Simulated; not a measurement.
# NbAu2: one candidate structure

Aim: relax NbAu2 from this start, cadmium chloride type (R-3m, No. 166), and see where it ends.

Method: DFT PBE, scalar-relativistic, plane waves, PAW.

**1. The system as given**

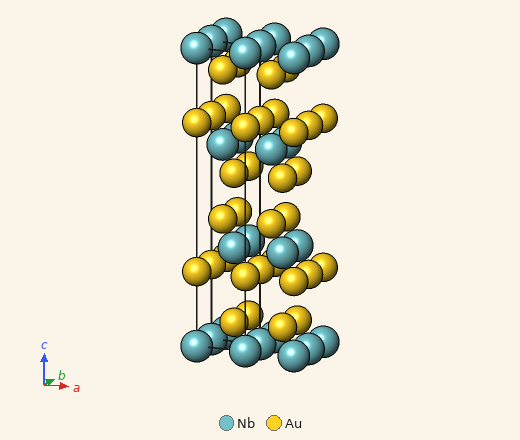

Start, viewed slightly off an axis; niobium teal, gold amber. 2×2×1 cells are drawn. Atoms on the faces are drawn again on the opposite ones. The cell drawn here is the conventional one.

As a file:

```
Nb Au
1.0
     1.70219    0.98276    5.14105
    -1.70219    0.98276    5.14105
     0.00000   -1.96552    5.14105
Nb Au
1 2
Direct
  0.00000 0.00000 0.00000
  0.75000 0.75000 0.75000
  0.25000 0.25000 0.25000
```

**2. Quick check of gap, pressure and forces**

Contents of input.yaml:

```yaml
crystal:
  lattice:
    - [1.7021888006, 0.9827591622, 5.1410456195]
    - [-1.7021888006, 0.9827591622, 5.1410456195]
    - [0.0, -1.9655183244, 5.1410456195]
  atoms:
    - { symbol: Nb, position: [0.0, 0.0, 0.0] }
    - { symbol: Au, position: [0.75, 0.75, 0.75] }
    - { symbol: Au, position: [0.25, 0.25, 0.25] }
basis:
  ecutwfc: 420
kpoints:
  mp_grid: { grid: [6, 6, 6] }
hamiltonian:
  xc: pbe
scf:
  occupations: { method: gaussian, width: 0.1 }
  lower_state_search: "off"
output:
  forces: true
  stress: true
  eigenvalues: true
```

On the command line:

```console
> dft run input.yaml --threads 1 --pin off --max-ram 2560MiB --backend cpu --events-out ev --progress --plain --runs-dir out
```

What it wrote (excerpt; [...] marks lines left out):

```text
Warning: RAYON_NUM_THREADS=1 ignored (pool sized by the plan → 1); use --threads N
[...]
Pseudopotentials: kind: paw
Pseudopotential: Nb, paw, valence charge 13, recommended cutoff 420 eV (normal), Nb.paw
Pseudopotential: Au, paw, valence charge 19, recommended cutoff 420 eV (normal), Au.paw
Functional definition: PBE
[...]
Crystal: 3 atoms, lattice volume = 51.601 Å³
Basis set: ecut = 420 eV, 1025 PW (Γ), FFT grids on a1−a3, a2−a3, a3, exchange–correlation on 48×48×80 points (8 copies of the dense FFT grid, shifted against one another)
Bands: 31, of which v1, the nominal top of the filled ones, is band 26 counted from 1 (25 counted from 0)
Symmetry: 12 space group operations
[...]
SCF iter   8: F=-30845.653820 eV  HF=-30845.653820 eV  |F-HF|=4.95e-10  |Δ(HF+E_count)|=   1.70e-9  Δρ=3.35e-6  dr2=6.50e-9  ethr=1.96e-10  ⟨swp⟩=4.1  Hψ=3186  notcnv=0
[...]
SCF converged after 8 iterations
Free energy (F): -30845.653820 eV
[...]
E sigma→0 (E₀):  -30845.649919 eV
Entropy (-TS):   -0.007802 eV (-2.601 meV/atom)
Fermi energy:    20.865945 eV
[...]
--- Forces (eV/Å), atoms counted from 1 ---
  atom   1  Nb     0.00000000     0.00000000    -0.00000000
  atom   2  Au     0.00000000    -0.00000000     9.13307547
  atom   3  Au    -0.00000000     0.00000000    -9.13307547
[...]
--- Stress (GPa, compression-positive) ---
       78.189729      -0.000000       0.000000
       -0.000000      78.189729      -0.000000
        0.000000      -0.000000      69.766808
  P = ⅓ Tr σ = 75.3821 GPa (753.821 kbar)
--- Band table (eV; the first three rows and the last of 32) ---
[...]
```

Run time: 2.5 s. Hardware: 1 thread of Intel Xeon Platinum 8375C at 2.90GHz (Ice Lake), shared host; peak memory 0.4 GiB.

The probe gives pressure 75.4 GPa, largest force 9.13 eV/Å, gap on this mesh none (metal). With stress or forces this large, a rough relaxation on a coarse mesh goes ahead of the careful one.

(Part 1 of 3 ends here.)
